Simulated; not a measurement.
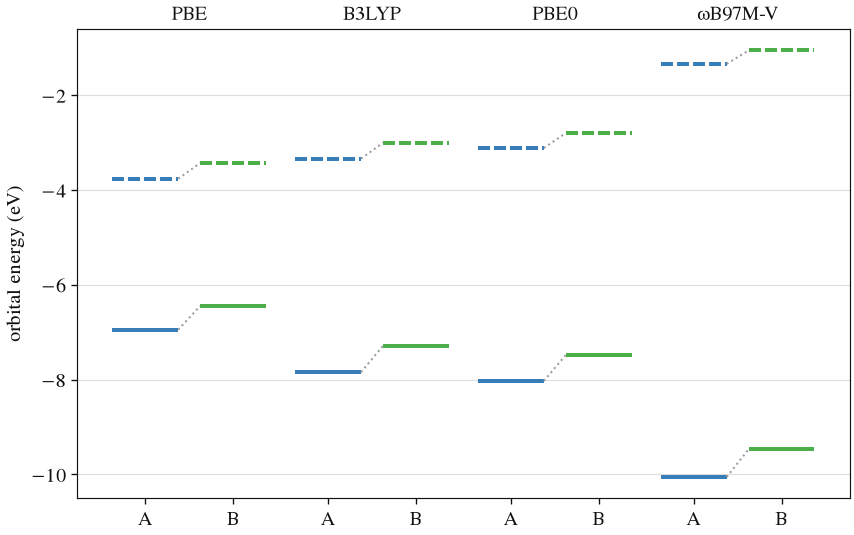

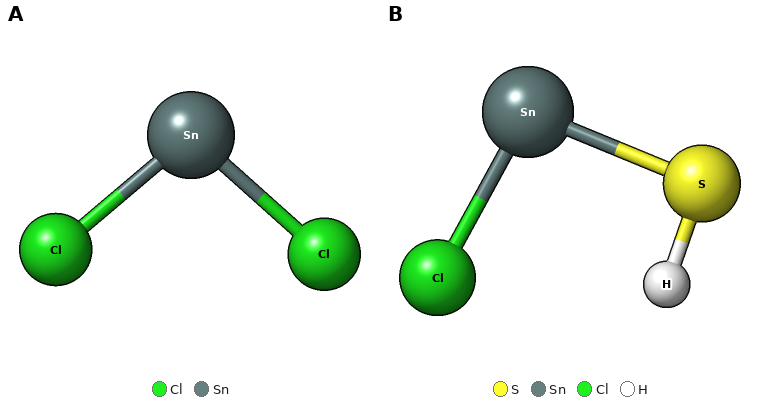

One change: A, SnCl₂ (SMILES [Cl][Sn][Cl]), becomes B, SnHSCl (SMILES [SH][Sn][Cl]). Cl on Sn is replaced by SH. HOMO (solid) and LUMO (dashed) computed in def2-TZVPP at PBE0-D4/def2-TZVP geometries, both minima by their frequencies, gas phase.

Q: What does the change do to HOMO and LUMO?

A: PBE: the HOMO rises by 0.50 eV, the LUMO rises by 0.33 eV, and the separation goes from 3.19 to 3.02 eV. B3LYP: the HOMO rises by 0.56 eV, the LUMO rises by 0.33 eV, and the separation goes from 4.51 to 4.28 eV. PBE0: the HOMO rises by 0.55 eV, the LUMO rises by 0.32 eV, and the separation goes from 4.91 to 4.68 eV. ωB97M-V: the HOMO rises by 0.58 eV, the LUMO rises by 0.28 eV, and the separation goes from 8.72 to 8.42 eV.

Q: Do the functionals agree on the effect?

A: They agree on the direction for both levels; the HOMO shift lies between 0.50 and 0.58 eV and the LUMO shift between 0.28 and 0.33 eV, while the separations themselves differ by up to 5.5 eV between functionals.

Caveats: core potentials past krypton; spin-orbit coupling is left out, and with Sn it can shift these values.
